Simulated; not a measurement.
**GeH3O (SMILES [O][GeH3]): methods side by side**

GeH3O has 5 atoms, charge 0, and is taken as a doublet. SMILES: `[O][GeH3]`. The coordinates come from a PBE0-D4/def2-TZVP relaxation.

```xyz
5

O    -1.4439    0.4186    0.7773
Ge    0.0723   -0.0563   -0.0569
H    -0.1622   -0.0912   -1.5747
H     0.5480   -1.4181    0.4715
H     1.0357    1.0734    0.3414
```

Quantity: the energy change with the O1–Ge2 bond stretched from 1.795 to 2.243 Å, in eV. The values are calculated.

```csv
level,kind,program,value (eV),less FCI/STO-3G,CPU time (all runs)
USVWN5/STO-3G,LDA,unnamed code,1.57,+0.63,6.8 s
UBLYP/STO-3G,GGA,unnamed code,1.28,+0.34,23 s
UPBE/STO-3G,GGA,unnamed code,1.33,+0.39,20 s
U-r2SCAN/STO-3G,meta-GGA,unnamed code,1.37,+0.43,63 s
UPBE0/STO-3G,global hybrid,unnamed code,1.35,+0.41,18 s
UHSE06/STO-3G,range-separated hybrid,unnamed code,1.34,+0.40,23 s
UB2PLYP/STO-3G,double hybrid,unnamed code,1.34,+0.40,20 s
UMP2/STO-3G,perturbation theory,unnamed code,1.46,+0.52,1.6 s
UCCSDT(Q)/STO-3G,coupled cluster or CI,unnamed code,0.94,0.00,8.8 s
FCI/STO-3G,exact in the basis,unnamed code,0.94,0.00,3.6 min
```

FCI/STO-3G is exact within its basis and frozen core, so for wave-function methods in that basis the difference is their error; functionals converge differently with the basis, so for them it is only a difference. All-electron rows without a relativistic Hamiltonian named are non-relativistic. The first shape isn't each level's own minimum. The values span 0.94 to 1.57 eV. Spin contamination of the reference (⟨S²⟩ at least 0.1 too high) touches UB2PLYP/STO-3G, UMP2/STO-3G, UCCSDT(Q)/STO-3G. All rows use very small basis sets, so none should be taken for the real molecule's value. In the correlated wave-function rows the outer d shell of Ge is correlated, in sets not made for it. Times are those of the runs behind each value, whatever else they computed, on shared processors: orders of magnitude only.

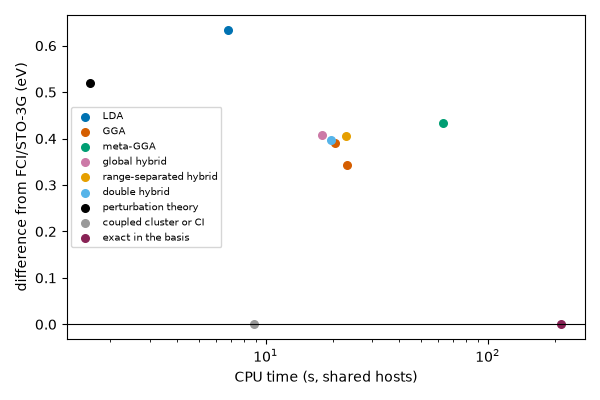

Difference from FCI/STO-3G against processor time, one point a level.

Hardware used for the timed runs behind this: one thread of Arm Neoverse V1. The hosts were shared, and the program was a development build.
